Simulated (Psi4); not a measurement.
# B2PLYP/def2-TZVPPD (core potential, density fitting for correlation) run of CsNa (NaCs)

Aim: the energy change on altering one bond length of CsNa (NaCs) at B2PLYP/def2-TZVPPD (core potential, density fitting for correlation), from 2 runs. 

Program for the calculation: Psi4 1.11.

2 further runs of the same task are left out: 2 set aside as unsound or not needed.

## Step 1: The molecule

CsNa: 2 atoms, total charge 0, spin state singlet. SMILES: `[Na][Cs]`. Geometry: relaxed at PBE0-D4/def2-TZVP.

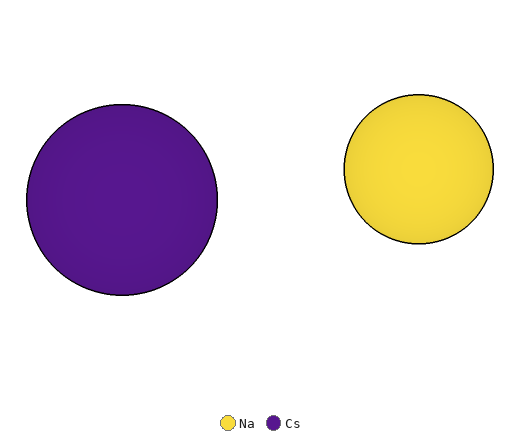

Viewed from a chosen angle; sodium yellow, caesium purple.

## Step 2: The energy at B2PLYP/def2-TZVPPD (core potential, density fitting for correlation)

input.dat reads:

```
memory 2200 mb

molecule system {
  Na     0.000000     0.000000    -0.259290
  Cs     0.000000     0.000000     3.645610
  symmetry c1
}

set basis def2-TZVPPD
set puream true
set e_convergence 1e-09
set d_convergence 1e-08
set scf_type pk
set dft_radial_points 99
set dft_spherical_points 590
set num_frozen_docc 1

energy('b2plyp')
```

The run is started by

```sh
psi4 input.dat output.dat -n 1
```

output.dat:

```text
[...]
    !!!  WARNING: ECP capability is in beta. Please check occupations closely.  !!!
[...]
  Running in c1 symmetry.
[...]
  Nuclear repulsion =   13.416103832705067
[...]
  Multiplicity = 1
[...]
  Nalpha       = 10
  Nbeta        = 10
[...]
    Number of basis functions: 74
[...]
   @RKS iter   1:  -182.16042548878363   -4.55221e-01   2.20393e-03 ADIIS/DIIS
[...]
   @RKS iter  10:  -182.19697955110129   -1.46656e-11   6.18600e-09 DIIS
[...]
    Orbital Energies [Eh]
    ---------------------
    Doubly Occupied:
       1A    -39.283167     2A     -2.424286     3A     -1.268595
       4A     -1.268347     5A     -1.268347     6A     -1.170858
       7A     -0.599799     8A     -0.599799     9A     -0.597824
      10A     -0.118564
[...]
  @RKS Final Energy:  -182.19697955110129
   => Energetics <=
    Nuclear Repulsion Energy =             13.4161038327050672
    One-Electron Energy =                -288.0165884636840019
    Two-Electron Energy =                 100.8108216070190224
    DFT Exchange-Correlation Energy =      -8.4073165271413686
    Empirical Dispersion Energy =           0.0000000000000000
    VV10 Nonlocal Energy =                  0.0000000000000000
    Total Energy =                       -182.1969795511012933
[...]
 Multipole Moments:
 ------------------------------------------------------------------------------------
     Multipole            Electronic (a.u.)      Nuclear  (a.u.)        Total (a.u.)
 ------------------------------------------------------------------------------------
 L = 1.  Multiply by 2.5417464519 to convert [e a0] to [Debye]
 Dipole X            :          0.0000000            0.0000000            0.0000000
 Dipole Y            :          0.0000000            0.0000000            0.0000000
 Dipole Z            :         61.3713174          -59.4070132            1.9643043
 Magnitude           :                                                    1.9643043
[...]
```

Wall time 9.3 s (1 thread of Intel Xeon at 2.50GHz (Skylake/Cascade Lake), shared host); peak memory 0.47 GiB.

## Step 3: The distorted shape at the same level

csna.json reads:

```json
{
  "schema_name": "qcschema_input",
  "schema_version": 1,
  "molecule": {
    "schema_name": "qcschema_molecule",
    "schema_version": 2,
    "symbols": ["Na", "Cs"],
    "geometry": [0.0, 0.0, -4.17967735, 0.0, 0.0, 6.88920446],
    "molecular_charge": 0,
    "molecular_multiplicity": 1,
    "fix_symmetry": "c1",
    "fix_com": true,
    "fix_orientation": true
  },
  "driver": "energy",
  "model": {
    "method": "b2plyp",
    "basis": "def2-TZVPPD"
  },
  "keywords": {
    "reference": "rks",
    "puream": true,
    "e_convergence": 1e-09,
    "d_convergence": 1e-08,
    "scf_type": "pk",
    "dft_radial_points": 99,
    "dft_spherical_points": 590,
    "num_frozen_docc": 1
  }
}
```

The run is started by

```sh
psi4 --qcschema csna.json -n 1 --memory 2200MB
```

stdout:

```text
[...]
    !!!  WARNING: ECP capability is in beta. Please check occupations closely.  !!!
[...]
  Running in c1 symmetry.
[...]
  Nuclear repulsion =    8.943992871128145
[...]
  Multiplicity = 1
[...]
  Nalpha       = 10
  Nbeta        = 10
[...]
    Number of basis functions: 74
[...]
   @RKS iter   1:  -182.11431617552822   -4.43296e-01   2.08306e-03 DIIS/ADIIS
[...]
   @RKS iter  11:  -182.17908968189926   -1.25624e-11   2.40667e-09 DIIS
[...]
    Orbital Energies [Eh]
    ---------------------
    Doubly Occupied:
       1A    -39.298070     2A     -2.438270     3A     -1.282747
       4A     -1.282747     5A     -1.282444     6A     -1.188742
       7A     -0.617156     8A     -0.617156     9A     -0.615100
      10A     -0.105619
[...]
  @RKS Final Energy:  -182.17908968189926
   => Energetics <=
    Nuclear Repulsion Energy =              8.9439928711281453
    One-Electron Energy =                -278.7918248594827446
    Two-Electron Energy =                  96.0586884055487076
    DFT Exchange-Correlation Energy =      -8.3899460990933772
    Empirical Dispersion Energy =           0.0000000000000000
    VV10 Nonlocal Energy =                  0.0000000000000000
    Total Energy =                       -182.1790896818992564
[...]
 Multipole Moments:
 ------------------------------------------------------------------------------------
     Multipole            Electronic (a.u.)      Nuclear  (a.u.)        Total (a.u.)
 ------------------------------------------------------------------------------------
 L = 1.  Multiply by 2.5417464519 to convert [e a0] to [Debye]
 Dipole X            :         -0.0000000            0.0000000           -0.0000000
 Dipole Y            :         -0.0000000            0.0000000           -0.0000000
 Dipole Z            :        -13.3619068           16.0263893            2.6644825
 Magnitude           :                                                    2.6644825
[...]
```

The result, in JSON:

```text
{
 "driver": "energy",
 "model": {
  "method": "b2plyp",
  "basis": "def2-TZVPPD"
 },
 "success": true,
 "return_result": -182.28149165010328,
 "properties": {
  "calcinfo_nbasis": 74,
  "calcinfo_nmo": 74,
  "calcinfo_nalpha": 10,
  "calcinfo_nbeta": 10,
  "calcinfo_natom": 2,
  "nuclear_repulsion_energy": 8.943992871128145,
  "return_energy": -182.28149165010328,
  "scf_one_electron_energy": -278.79182485948274,
  "scf_two_electron_energy": 96.05868840554871,
  "scf_xc_energy": -8.389946099093377,
  "scf_dipole_moment": [-7.004915243929512e-10, -2.037930101375972e-10, 2.664482469932768],
  "scf_total_energy": -182.17908968189926,
  "scf_iterations": 11
 }
}
```

Wall time 9 s (1 thread of Intel Xeon at 2.50GHz (Skylake/Cascade Lake), shared host); peak memory 0.46 GiB.

## Step 4: Outcome

At B2PLYP/def2-TZVPPD (core potential, density fitting for correlation), 1 core orbital frozen:

| quantity | value |
| --- | --- |
| first shape: total energy | -182.29966 Eh |
| first shape: HOMO energy (SCF part's orbitals) | -3.23 eV |
| first shape: LUMO energy (SCF part's orbitals) | -0.76 eV |
| first shape: HOMO–LUMO gap (SCF part's orbitals) | 2.47 eV |
| distorted shape: total energy | -182.28149 Eh |
| distorted shape: HOMO energy (SCF part's orbitals) | -2.87 eV |
| distorted shape: LUMO energy (SCF part's orbitals) | -1.22 eV |
| distorted shape: HOMO–LUMO gap (SCF part's orbitals) | 1.65 eV |
| energy change with the Na1–Cs2 bond stretched from 3.905 to 5.857 Å | 0.494 eV |

In words: With the Na1–Cs2 bond stretched from 3.905 to 5.857 Å the energy rises by 0.49 eV (47.7 kJ/mol). The first shape isn't relaxed at this level, so the change isn't measured from a minimum. A restricted reference can't describe the breaking bond well at this length.
